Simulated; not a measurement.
**C4H10S: single-point calculation**

The run: single-point calculation of C4H10S. Method and program: r2SCAN50/6-31G**, RKS.

A bond length was changed on purpose from its optimised value.

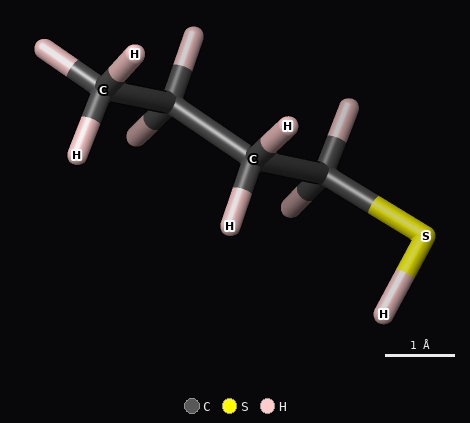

Figure 1. The structure (stick view, seen at a tilt). Bond lengths as drawn: C–C 1.52 to 1.59 Å, C–H 1.09 to 1.10 Å, C–S 1.81 Å and H–S 1.34 Å.

## Key numbers

| quantity | value |
| --- | --- |
| outcome | converged |
| total energy | −556.476264 hartree |
| basis functions | 129 |
| SCF solution under orbital rotations | stable |
| hardware | 1 thread of Arm Neoverse V2, 24 GiB of memory available, shared host |
| wall time | 6.6 s |
| peak memory | 0.26 GiB |

## Input
```yaml
basis:
  gaussian:
    orbitals: 6-31G_st__st_.json
crystal:
  periodic: [false, false, false]
  atoms:
    - {symbol: C, position_ang: [-2.243661, 0.035900, 0.182935]}
    - {symbol: C, position_ang: [-0.916261, 0.016900, -0.555065]}
    - {symbol: C, position_ang: [0.278039, 0.094100, 0.384035]}
    - {symbol: C, position_ang: [1.667600, 0.064700, -0.391700]}
    - {symbol: S, position_ang: [3.123200, 0.226900, 0.673800]}
    - {symbol: H, position_ang: [-2.323361, -0.809500, 0.871735]}
    - {symbol: H, position_ang: [-3.087461, -0.017900, -0.508365]}
    - {symbol: H, position_ang: [-2.353361, 0.950900, 0.771435]}
    - {symbol: H, position_ang: [-0.843961, -0.894000, -1.160565]}
    - {symbol: H, position_ang: [-0.875061, 0.854300, -1.261165]}
    - {symbol: H, position_ang: [0.241339, -0.743100, 1.090935]}
    - {symbol: H, position_ang: [0.223339, 1.005500, 0.988135]}
    - {symbol: H, position_ang: [1.740500, 0.912500, -1.078900]}
    - {symbol: H, position_ang: [1.763200, -0.840700, -0.995600]}
    - {symbol: H, position_ang: [2.922200, -0.893000, 1.387000]}
hamiltonian:
  xc: {name: r2SCAN50}
```

Command:
```bash
dft run run.yaml --threads 1 --pin off --max-ram 2610MiB --events-out events.jsonl --progress --plain --runs-dir runs
```

## Output
```
Functional definition: r2SCAN50
  name "r2SCAN50"
  parameter a = 0.5
  parameter k0 = 0.174
  parameter k1 = 0.065
  parameter a1 = 4.9479
  exchange = (1 - a)*r2scan_x(k0 = k0, k1 = k1, a1 = a1) + a*exact_x
  correlation = r2scan_c
1492 factors; their error is unknown
mean field evaluation 1: about -15139.2219 eV, gradient 3.6e1 eV
mean field evaluation 2: about -15140.6100 eV, gradient 2.7e1 eV
mean field evaluation 4: about -15142.3702 eV, gradient 9.6e-1 eV
mean field evaluation 8: about -15142.4902 eV, gradient 4.7e-1 eV
mean field evaluation 16: about -15142.4905 eV, gradient 4.7e-5 eV
mean field -15142.49054149 eV, -556.4762634510 hartree, gradient 4.7e-5 eV, S^2 0.000000; 0 other end points of the search recorded, 0 dependent functions left out
reference -15142.49054660 eV, -556.4762636390 hartree; 25, 25 occupied and 104, 104 virtual orbitals, 1492 factors
Total energy: -15142.49054660 eV, -556.4762636390 hartree
```
